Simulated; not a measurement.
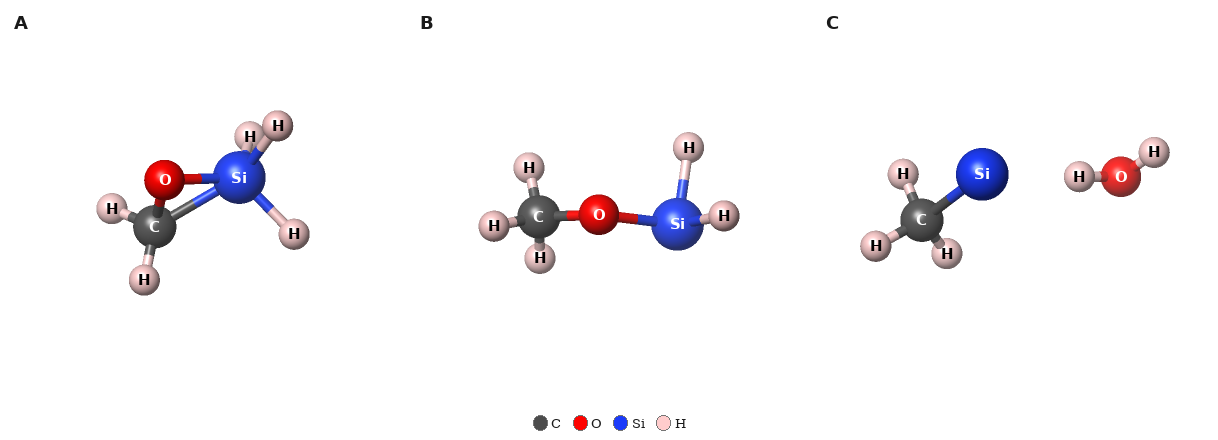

3 stationary structures of one formula. Charge −1, singlet. Geometries: PBE0-D4/def2-TZVPD. Electronic energies: r2SCAN-D4/def2-TZVPPD, without zero-point energy. No frequency run is at hand to confirm each as a minimum. Each is one conformer, not always the lowest.

> Which is lowest in energy, and by how much?

B is lowest (C1); A lies 10.9 kcal/mol above it (Cs), C lies 50.8 kcal/mol above it (C1).

Time and hardware: 3 timed runs behind this (r2SCAN-D4/def2-TZVPPD; inputs of 8 atoms) needed 4 to 5.5 s of wall time each, on 2 threads of Arm Neoverse V2. The hosts were shared, so the times are rough. The program was a development build.
